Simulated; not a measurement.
The input:

```
crystal:
  lattice:
    - [-3.38128, 3.38128, 4.14337]
    - [3.38128, -3.38128, 4.14337]
    - [3.38128, 3.38128, -4.14337]
  atoms:
    - { symbol: Na, position: [0.0, 0.0, 0.0] }
    - { symbol: Ag, position: [0.75, 0.25, 0.5] }
    - { symbol: Ag, position: [0.25, 0.75, 0.5] }
    - { symbol: S, position: [0.857, 0.459, 0.0] }
    - { symbol: S, position: [0.541, 0.541, 0.398] }
    - { symbol: S, position: [0.459, 0.857, 0.0] }
    - { symbol: S, position: [0.143, 0.143, 0.602] }
    - { symbol: Sb, position: [0.5, 0.5, 0.0] }
  symmetry: { tolerance: 0.0003 }
kpoints:
  mp_grid: { grid: [5, 5, 6], shift: [0, 0, 0] }
  band_path:
    path:
      - [0.0, 0.0, 0.0]
      - [0.0, 0.0, 0.5]
      - [0.25, 0.25, 0.25]
      - [0.0, 0.5, 0.0]
      - [0.0, 0.0, 0.0]
      - [0.5, 0.5, -0.5]
      - [0.41649257, 0.58350743, -0.41649257]
    npoints: 8
magnetization:
  spin_polarized: false
scf:
  occupations: { method: gaussian, width: 0.0344 }
  lower_state_search: "off"
  max_iter: 200
hamiltonian:
  pseudopotentials: { kind: paw }
  xc: r2scan
basis:
  ecutwfc: 500
  fft_grid_basis: typed
output:
  forces: true
  stress: true
  eigenvalues: true
  bader: true
  populations: true
  elf: true
  write_potential: true
  volumetric_format: npy
  dos:
    e_range: [-12, 8]
    de: 0.05
    projected: { site_lists: { Ag: [Ag], Na: [Na], S: [S], Sb: [Sb] } }
checkpoint:
  read: saved_state
```

What will the band structure and density of states look like? The path is Γ–X–P–N–Γ–M–S.

The bands leave a gap. The gap along this path is 0.71 eV and indirect, from the valence-band top at M to the conduction-band bottom at Γ; the smallest direct gap is 1.58 eV, at M. The top valence level at M is a single band, not degenerate (spin aside). The top valence band spans 1.3 eV and the lowest conduction band 1.1 eV. The direct gaps are 1.87 eV at Γ, 2.10 eV at N and 2.61 eV at P.

The structure was built from a prototype or by substitution, so it need not be a known phase. The atoms aren't at rest in this cell (largest force 0.6 eV/Å), so the relaxed material can differ. Spin-orbit coupling is left out, which matters for Sb.

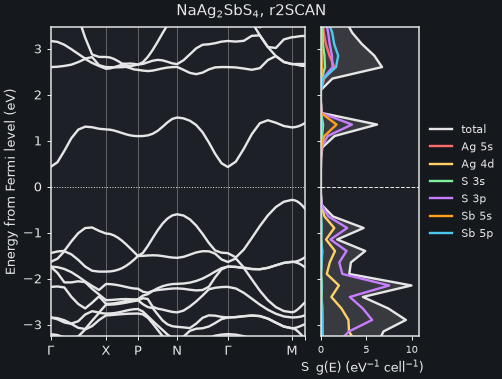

Band structure and density of states. Energies are counted from the Fermi level. The path runs straight from each named point to the next. The partial curves are projected on Löwdin-orthogonalised atomic shells.

Cost: the run behind this (8 atoms in its input) took 2.8 min (wall time) on one thread (processor not recorded). The program was a development build.
